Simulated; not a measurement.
# Be10PtAu (Au on 50 % of the Pt sites, one arrangement): spectral function in the small cell's zone

How much of the parent's band structure survives the second element in Be10PtAu (Au on 50 % of the Pt sites, one arrangement)? Spin–orbit coupling is left out of the bands unless a step names it.

Method: DFT, PBE, plane-wave PAW, default files, scalar-relativistic, in the first sound run; inputs show where later runs differ.

The structure was built from a prototype and need not be the compound's stable phase.

### Step 1. Set-up

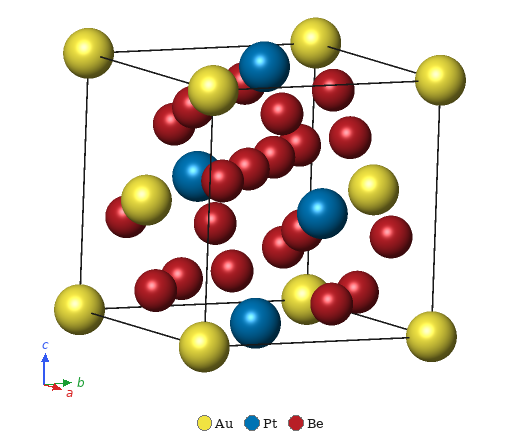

The starting structure, seen slightly off an axis (gold yellow, platinum blue, beryllium red). Some periodic images of atoms are drawn too.

### Step 2. Relaxing the atoms

Atoms near a foreign or missing neighbour move off the ideal sites, so they are relaxed first.

The input, input.yaml:

```yaml
crystal:
  lattice:
    - [6.02980207, 0.0, 0.0]
    - [0.0, 6.02980207, 0.0]
    - [0.0, 0.0, 6.02980207]
  atoms:
    - { symbol: Au, position: [0.0, 0.0, 0.0] }
    - { symbol: Pt, position: [0.5, 0.5, 0.0] }
    - { symbol: Au, position: [0.5, 0.0, 0.5] }
    - { symbol: Pt, position: [0.0, 0.5, 0.5] }
    - { symbol: Be, position: [0.6242626234, 0.3757373767, 0.6242626234] }
    - { symbol: Be, position: [0.1242626234, 0.8757373767, 0.6242626234] }
    - { symbol: Be, position: [0.1242626234, 0.3757373767, 0.1242626234] }
    - { symbol: Be, position: [0.6242626234, 0.8757373767, 0.1242626234] }
    - { symbol: Be, position: [0.6242626234, 0.6242626234, 0.3757373767] }
    - { symbol: Be, position: [0.1242626234, 0.1242626234, 0.3757373767] }
    - { symbol: Be, position: [0.1242626234, 0.6242626234, 0.8757373767] }
    - { symbol: Be, position: [0.6242626234, 0.1242626234, 0.8757373767] }
    - { symbol: Be, position: [0.3757373767, 0.6242626234, 0.6242626234] }
    - { symbol: Be, position: [0.8757373767, 0.1242626234, 0.6242626234] }
    - { symbol: Be, position: [0.8757373767, 0.6242626234, 0.1242626234] }
    - { symbol: Be, position: [0.3757373767, 0.1242626234, 0.1242626234] }
    - { symbol: Be, position: [0.3757373767, 0.3757373767, 0.3757373767] }
    - { symbol: Be, position: [0.8757373767, 0.8757373767, 0.3757373767] }
    - { symbol: Be, position: [0.8757373767, 0.3757373767, 0.8757373767] }
    - { symbol: Be, position: [0.3757373767, 0.8757373767, 0.8757373767] }
    - { symbol: Be, position: [0.75, 0.75, 0.75] }
    - { symbol: Be, position: [0.25, 0.25, 0.75] }
    - { symbol: Be, position: [0.25, 0.75, 0.25] }
    - { symbol: Be, position: [0.75, 0.25, 0.25] }
kpoints:
  mp_grid: { grid: [6, 6, 6] }
scf:
  occupations: { method: fermi_dirac, width: 0.05 }
  n_extra_bands: 25
hamiltonian:
  xc: pbe
  pseudopotentials: { kind: paw }
output:
  forces: true
relax:
  f_tol: 0.04
  max_steps: 40
```

Launch:

```console
$ dft run input.yaml --threads 4 --pin off --max-ram 12288MiB --backend cpu --events-out ev --progress --plain --runs-dir out
```

Numbers of over 12 decimals in the logs are rounded to 6 here.

Output:

```text
scf.n_extra_bands = 25 over 57 filled bands (N_el = 114.0): the run solves 82 bands
Engine: dft, x86_64-unknown-linux-gnu
Pseudopotentials: kind: paw
Pseudopotential: Au, paw, valence charge 19, recommended cutoff 420 eV (normal), Au.paw
Pseudopotential: Pt, paw, valence charge 18, recommended cutoff 420 eV (normal), Pt.paw
Pseudopotential: Be, paw, valence charge 2, recommended cutoff 420 eV (normal), Be.paw
Functional definition: PBE
  parameter kappa = 0.804
  parameter beta = 0.066725
  exchange = pbe_x(kappa = kappa, mu = beta*pi^2/3)
  correlation = pbe_c(beta = beta)
Crystal: 24 atoms, lattice volume = 219.235 Å³
Basis set: ecut = 420 eV, 4337 PW (Γ), exchange–correlation on 90×90×90 points (8 copies of the dense FFT grid, shifted against one another)
Bands: 82, of which v1, the nominal top of the filled ones, is band 57 counted from 1 (56 counted from 0)
Symmetry: 16 space group operations
Space group: P-4m2 (ITA 115), of the structure as read, at distance tolerance 6.0e-5 Å
k-points: 40 of 216 (time reversal used)
Non-local potential: Au, projectors of the file, l = 0: 3, l = 1: 2, l = 2: 2, l = 3: 1
Non-local potential: Pt, projectors of the file, l = 0: 3, l = 1: 2, l = 2: 2, l = 3: 1
Non-local potential: Be, projectors of the file, l = 0: 2, l = 1: 2, l = 2: 1
PAW form: soft (Blöchl's): semilocal exchange-correlation on the pseudo side does not see the compensation charge
PAW one-centre angular grid: Au, 590 points (default); XC on 64 Gauss nodes
PAW one-centre angular grid: Pt, 590 points (default); XC on 64 Gauss nodes
PAW one-centre angular grid: Be, 110 points (default); XC on 64 Gauss nodes
Initial density: superposition of atomic densities (neutral atoms: chi_scale 0, normalization atom), corrected by the library's trained network
Initial wavefunctions: pseudopotential atomic-orbital guess
Functional: x = pbe(κ = 0.804, μ = 0.219515), c = pbe(β = 0.066725)
SCF iter   1: F=—  HF=-53206.424956 eV  |F-HF|=—  |Δ(HF+E_count)|=         —  Δρ=2.94e-3  dr2=1.71e-2  ethr=1.77e-3  ⟨swp⟩=8.8  Hψ=17945  notcnv=0  defer=352
preconditioner: auto → Kerker (q_TF=auto, 2.447 Å⁻¹)  [metal: Δε(μ)=0.022 eV  Ē_g=9.831 eV  σ=0.050 eV  W_gap=0.11  n_scr=56 (ndim 8)  ℏωp=22.7 eV  f_vac=0.000  D(μ)=2.94/eV (n_scr^D=18)]
SCF iter   2: F=—  HF=-53206.420742 eV  |F-HF|=—  |Δ(HF+E_count)|=   4.21e-3  Δρ=1.50e-3  dr2=5.47e-3  ethr=1.50e-5  ⟨swp⟩=1.5  Hψ=4013  notcnv=0  defer=517
SCF iter   3: F=—  HF=-53206.419086 eV  |F-HF|=—  |Δ(HF+E_count)|=   1.66e-3  Δρ=2.91e-4  dr2=6.04e-4  ethr=4.80e-6  ⟨swp⟩=2.1  Hψ=3870  notcnv=0  defer=517
SCF iter   4: F=—  HF=-53206.418950 eV  |F-HF|=—  |Δ(HF+E_count)|=   1.36e-4  Δρ=5.82e-5  dr2=2.26e-5  ethr=5.30e-7  ⟨swp⟩=2.0  Hψ=3319  notcnv=0  defer=517
iter 5 did not close the SCF: its close was put off for the readings that it lacked (scf_convergence_deferred on its scf_iter line)
SCF iter   5: F=-53206.418944 eV  HF=-53206.418946 eV  |F-HF|=1.86e-6  |Δ(HF+E_count)|=   4.15e-6  Δρ=1.97e-5  dr2=2.25e-6  ethr=1.99e-8  ⟨swp⟩=2.2  Hψ=3955  notcnv=0  defer=517
SCF iter   6: F=-53206.418945 eV  HF=-53206.418945 eV  |F-HF|=2.03e-7  |Δ(HF+E_count)|=   5.72e-7  Δρ=6.15e-6  dr2=2.24e-7  ethr=1.97e-9  ⟨swp⟩=2.0  Hψ=8194  notcnv=0
SCF 1 converged in 6 iterations: F = -53206.418945 eV  dr2 = 2.24e-7
  greatest PAW one-centre occupation: 1.001 electrons in one spin orbital (limit 2), on the Au atom at site 2 (counted from 0), in its partial waves of l = 0
relax step   1: F+E_penalty+E_count = -53206.41894505 eV  Δ(F+E_penalty+E_count) = +0.000e0 eV  max|allowed force component| = 4.196e-1 eV/Å  Δτ_max = 0.0000 Å  (6 SCF iters, dr2 threshold 4.00e-5 eV, accepted)
Initial density: handed on by an earlier stage of this run
Initial wavefunctions: those handed on with the density
iter 1 solved again at ethr=6.87e-5 eV; its pass at ethr=3.10e-3 eV (dr2=7.83e-2 eV) is discarded
SCF iter   1: F=—  HF=-53206.594723 eV  |F-HF|=—  |Δ(HF+E_count)|=         —  Δρ=3.80e-3  dr2=7.86e-2  ethr=6.87e-5  ⟨swp⟩=1.0  Hψ=11145  notcnv=0  defer=631
preconditioner: auto → Kerker (q_TF=auto, 2.447 Å⁻¹)  [metal: Δε(μ)=0.084 eV  Ē_g=9.842 eV  σ=0.050 eV  W_gap=0.35  n_scr=56 (ndim 8)  ℏωp=22.7 eV  f_vac=0.000  D(μ)=2.93/eV (n_scr^D=18)]
SCF iter   2: F=—  HF=-53206.581651 eV  |F-HF|=—  |Δ(HF+E_count)|=   1.31e-2  Δρ=2.21e-3  dr2=3.92e-2  ethr=6.87e-5  ⟨swp⟩=1.0  Hψ=2631  notcnv=0  defer=631
SCF iter   3: F=—  HF=-53206.572105 eV  |F-HF|=—  |Δ(HF+E_count)|=   9.55e-3  Δρ=9.82e-4  dr2=4.42e-3  ethr=3.44e-5  ⟨swp⟩=2.0  Hψ=3151  notcnv=0  defer=631
SCF iter   4: F=—  HF=-53206.570448 eV  |F-HF|=—  |Δ(HF+E_count)|=   1.66e-3  Δρ=2.35e-4  dr2=2.31e-4  ethr=3.88e-6  ⟨swp⟩=2.0  Hψ=4106  notcnv=0  defer=631
SCF iter   5: F=—  HF=-53206.570396 eV  |F-HF|=—  |Δ(HF+E_count)|=   5.13e-5  Δρ=9.73e-5  dr2=2.92e-5  ethr=2.02e-7  ⟨swp⟩=2.2  Hψ=4363  notcnv=0  defer=631
SCF iter   6: F=-53206.570389 eV  HF=-53206.570390 eV  |F-HF|=9.02e-7  |Δ(HF+E_count)|=   6.57e-6  Δρ=2.43e-5  dr2=1.44e-6  ethr=9.65e-9  ⟨swp⟩=4.0  Hψ=8671  notcnv=0
SCF 2 converged in 6 iterations: F = -53206.570389 eV  dr2 = 1.44e-6
relax step   2: F+E_penalty+E_count = -53206.57038869 eV  Δ(F+E_penalty+E_count) = -1.514e-1 eV  max|allowed force component| = 8.362e-2 eV/Å  Δτ_max = 0.0624 Å  (6 SCF iters, dr2 threshold 1.10e-5 eV, accepted)
SCF iter   1: F=—  HF=-53206.577895 eV  |F-HF|=—  |Δ(HF+E_count)|=         —  Δρ=9.41e-4  dr2=4.38e-3  ethr=2.88e-5  ⟨swp⟩=3.4  Hψ=6603  notcnv=0  defer=647
preconditioner: auto → Kerker (q_TF=auto, 2.447 Å⁻¹)  [metal: Δε(μ)=0.095 eV  Ē_g=9.830 eV  σ=0.050 eV  W_gap=0.39  n_scr=56 (ndim 8)  ℏωp=22.7 eV  f_vac=0.000  D(μ)=2.93/eV (n_scr^D=18)]
SCF iter   2: F=—  HF=-53206.577024 eV  |F-HF|=—  |Δ(HF+E_count)|=   8.71e-4  Δρ=5.71e-4  dr2=1.97e-3  ethr=3.84e-6  ⟨swp⟩=1.0  Hψ=3800  notcnv=0  defer=647
SCF iter   3: F=—  HF=-53206.576401 eV  |F-HF|=—  |Δ(HF+E_count)|=   6.23e-4  Δρ=1.95e-4  dr2=1.23e-4  ethr=1.73e-6  ⟨swp⟩=2.0  Hψ=3585  notcnv=0  defer=647
SCF iter   4: F=—  HF=-53206.576371 eV  |F-HF|=—  |Δ(HF+E_count)|=   2.97e-5  Δρ=4.71e-5  dr2=1.60e-5  ethr=1.08e-7  ⟨swp⟩=2.0  Hψ=4034  notcnv=0  defer=647
SCF iter   5: F=—  HF=-53206.575979 eV  |F-HF|=—  |Δ(HF+E_count)|=   3.92e-4  Δρ=1.98e-5  dr2=1.68e-6  ethr=1.40e-8  ⟨swp⟩=2.1  Hψ=3660  notcnv=0  defer=647
SCF iter   6: F=-53206.575979 eV  HF=-53206.575979 eV  |F-HF|=6.20e-8  |Δ(HF+E_count)|=   4.10e-7  Δρ=4.98e-6  dr2=8.16e-8  ethr=8.77e-11  ⟨swp⟩=3.0  Hψ=11152  notcnv=0
SCF 3 converged in 6 iterations: F = -53206.575979 eV  dr2 = 8.16e-8
relax step   3: F+E_penalty+E_count = -53206.57597861 eV  Δ(F+E_penalty+E_count) = -5.590e-3 eV  max|allowed force component| = 1.501e-2 eV/Å  Δτ_max = 0.0134 Å  (6 SCF iters, accepted)
SCF converged after 6 iterations
Free energy (F): -53206.575979 eV
Harris-Foulkes:  -53206.575979 eV  (|F-HF|=6.20e-8)
Internal energy: -53206.550734 eV  (E = F + TS)
E sigma→0 (E₀):  -53206.563356 eV
Entropy (-TS):   -0.025245 eV (-1.052 meV/atom)
Fermi energy:    12.929817 eV
--- Per-component energies (eV) ---
  E_band       = -1174.032149
  E_kinetic    = 2899.009485
  E_local      = -10564.390795  (includes V_loc(G=0)·N_el)
  E_nonlocal   = 619.161086
  E_hartree    = 4385.822351
  E_xc         = -1382.891314
  E_vxc        = -1583.037101  (∫ρ·V_xc dr)
  E_paw        = -39504.181704  (= ΣΔE_a)
  E_vpaw       = -1316.411244  (= ΣTr[D̂ρ^β])
  E_aug_tail   = 0.003156  (compensation charges beyond the density's cutoff)
  E_ewald      = -9659.082999
  E_smearing   = -0.025245  (= −TS)
  E_closure    = -0.000000  (closes the sum)
  Σ components = -53206.575979   (vs F -53206.575979, Δ=0.00e0)
--- Forces (eV/Å), atoms counted from 1 ---
  atom   1  Au    -0.00000000     0.00000000    -0.00000000
  atom   2  Pt    -0.00000000     0.00000000    -0.00000000
  atom   3  Au    -0.00000000     0.00000000    -0.00000000
  atom   4  Pt    -0.00000000     0.00000000    -0.00000000
  atom   5  Be     0.00579247    -0.01501046     0.00579247
  atom   6  Be     0.00708593    -0.00616989     0.00708593
  atom   7  Be     0.00579247    -0.01501046     0.00579247
  atom   8  Be     0.00708593    -0.00616989     0.00708593
  atom   9  Be     0.00579247     0.01501046    -0.00579247
  atom  10  Be     0.00708593     0.00616989    -0.00708593
  atom  11  Be     0.00579247     0.01501046    -0.00579247
  atom  12  Be     0.00708593     0.00616989    -0.00708593
  atom  13  Be    -0.00579247     0.01501046     0.00579247
  atom  14  Be    -0.00708593     0.00616989     0.00708593
  atom  15  Be    -0.00579247     0.01501046     0.00579247
  atom  16  Be    -0.00708593     0.00616989     0.00708593
  atom  17  Be    -0.00579247    -0.01501046    -0.00579247
  atom  18  Be    -0.00708593    -0.00616989    -0.00708593
  atom  19  Be    -0.00579247    -0.01501046    -0.00579247
  atom  20  Be    -0.00708593    -0.00616989    -0.00708593
  atom  21  Be    -0.00000000    -0.00027574    -0.00000000
  atom  22  Be    -0.00000000     0.00027574     0.00000000
  atom  23  Be    -0.00000000    -0.00027574    -0.00000000
  atom  24  Be    -0.00000000     0.00027574    -0.00000000
  max |Σ_I F_I| component: 1.41e-16 eV/Å
--- Relaxed structure (3 steps of the walk, 3 accepted, 0 SCFs on fresh bases) ---
  F+E_penalty+E_count = -53206.57597861 eV   max|allowed force component| = 1.501e-2 eV/Å
  atoms:
    - { symbol: Au, position: [0, 0, 0] }
    - { symbol: Pt, position: [0.500000, 0.500000, 0] }
    - { symbol: Au, position: [0.500000, 0, 0.500000] }
    - { symbol: Pt, position: [0, 0.500000, 0.500000] }
    - { symbol: Be, position: [0.626688, 0.378705, 0.626688] }
    - { symbol: Be, position: [0.123364, 0.870968, 0.623364] }
    - { symbol: Be, position: [0.126688, 0.378705, 0.126688] }
    - { symbol: Be, position: [0.623364, 0.870968, 0.123364] }
    - { symbol: Be, position: [0.626688, 0.621295, 0.373312] }
    - { symbol: Be, position: [0.123364, 0.129032, 0.376636] }
    - { symbol: Be, position: [0.126688, 0.621295, 0.873312] }
    - { symbol: Be, position: [0.623364, 0.129032, 0.876636] }
    - { symbol: Be, position: [0.373312, 0.621295, 0.626688] }
    - { symbol: Be, position: [0.876636, 0.129032, 0.623364] }
    - { symbol: Be, position: [0.873312, 0.621295, 0.126688] }
    - { symbol: Be, position: [0.376636, 0.129032, 0.123364] }
    - { symbol: Be, position: [0.373312, 0.378705, 0.373312] }
    - { symbol: Be, position: [0.876636, 0.870968, 0.376636] }
    - { symbol: Be, position: [0.873312, 0.378705, 0.873312] }
    - { symbol: Be, position: [0.376636, 0.870968, 0.876636] }
    - { symbol: Be, position: [0.75, 0.737430, 0.75] }
    - { symbol: Be, position: [0.250000, 0.262570, 0.75] }
    - { symbol: Be, position: [0.250000, 0.737430, 0.250000] }
    - { symbol: Be, position: [0.75, 0.262570, 0.250000] }
```

Run time: 23 s. Hardware: 4 threads of Intel Xeon Platinum 8488C (Sapphire Rapids), shared host; peak memory 1.1 GiB.

Step by step:

```tsv
step	energy less that of the first step (eV)	largest force component (eV/Å)
1	0.0000	0.4196
2	-0.1514	0.0836
3	-0.1570	0.0150
```

The run keeps the 16 symmetry operations that it works with, so distortions that break them were not tested.

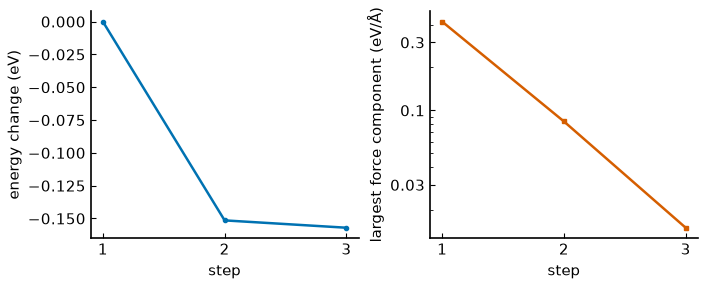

Energy and largest force along the relaxation.

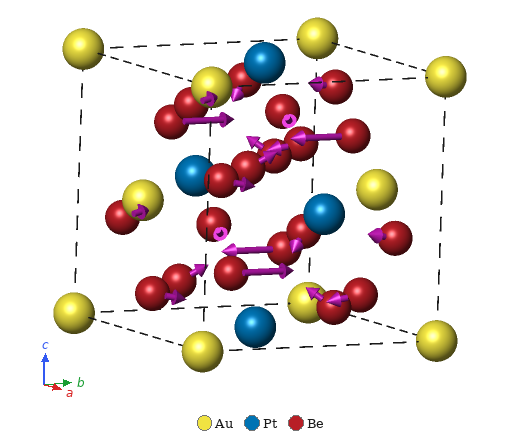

Displacements in the relaxation, exaggerated; the longest in the cell stands for 0.08 Å. Some periodic images of atoms are drawn too.

The atoms that moved most (Å):

```tsv
atom	dx	dy	dz	length
Be21	0.000	-0.076	0.000	0.076
Be23	0.000	-0.076	0.000	0.076
Be22	0.000	0.076	0.000	0.076
Be24	0.000	0.076	0.000	0.076
Be8	-0.005	-0.029	-0.005	0.030
Be6	-0.005	-0.029	-0.005	0.030
Be18	0.005	-0.029	0.005	0.030
Be20	0.005	-0.029	0.005	0.030
```

Numbers from this step:

```
free energy             : -53206.5760 eV
energy at zero smearing : -53206.5634 eV
smearing term TS        : 0.02524 eV
Fermi energy            : 12.93 eV
symmetry operations     : 16
```

The relaxation ends 6.5 meV an atom lower, with a largest force component of 0.015 eV/Å.

(Part 1 of 3 ends here.)

[Logs are printed without paths, hosts, clocks, repeated set-up lines and the standing remarks that a program may print on its own settings, such as how far it seeks lower states.]

[Hosts, paths, dates, database ids (printed as entryN), source tags and the programs' standing remarks are cut or masked in the printed files.]

[Maps of the electrostatic potential energy from the program leave out the sawtooth potential of an applied field or a dipole correction, so their vacuum need not be flat; work functions include it.]
